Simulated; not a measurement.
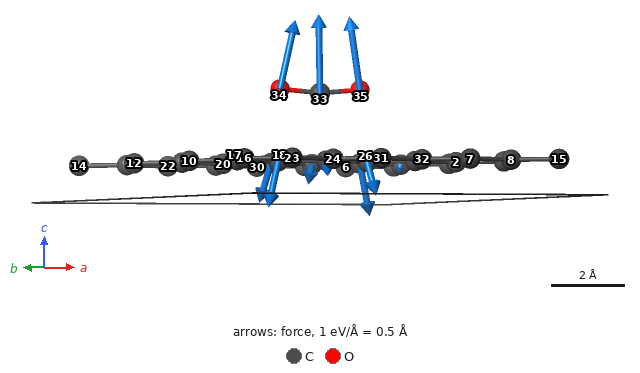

Starting geometry of a slab of composition C33O2 with the computed forces as blue arrows. Style: ball-and-stick. Shown: the cell of the calculation, outlined in the plane, without the vacuum (origin shifted), from a free direction.

It is CO2 on graphene monolayer, set down by a guess. The run was meant to prepare an end point of a later path (molecule hop) calculation, from a guessed geometry; whether the relaxed structure still is that end point isn't judged here.

Level of theory: DFT PBE, scalar-relativistic, plane waves, PAW. (plane-wave cutoff 420 eV; k-point mesh 2 × 2 × 1; occupations fermi dirac; smearing width 0.02 eV; no spin polarisation; atoms relaxed in a fixed cell; force threshold 0.03 eV/Å; at most 60 steps)

**What follows when this structure is relaxed?**

It isn't relaxed: the largest force vector, on a C atom, is 4.35 eV/Å. The final displacements follow the starting forces only in part (cosine between the two patterns 0.82). A C atom moves most relative to the structure's centre: 1.78 Å along the normal (+c). By element the largest moves are C 1.78 Å, O 1.73 Å. The cell stays as it was. Bond angles that change, for instance: O–C–O 170.2° → 179.9°. Over 12 accepted moves (13 points after the start) the energy falls by 4.247 eV per cell of the calculation. The largest force component goes from 4.3 to 0.006 eV/Å. 1 step only repeated the SCF at the same geometry.

Run time: the PBE relaxation behind this (35 atoms in its input) took 2.7 min of wall time on 2 threads of Intel Xeon Platinum 8259CL (Skylake/Cascade Lake). Launch command: `dft run input.yaml --threads 2 --pin off --max-ram 5120MiB --backend cpu --events-out ev --progress --plain --runs-dir out`. The host was shared, and the program was a development build.
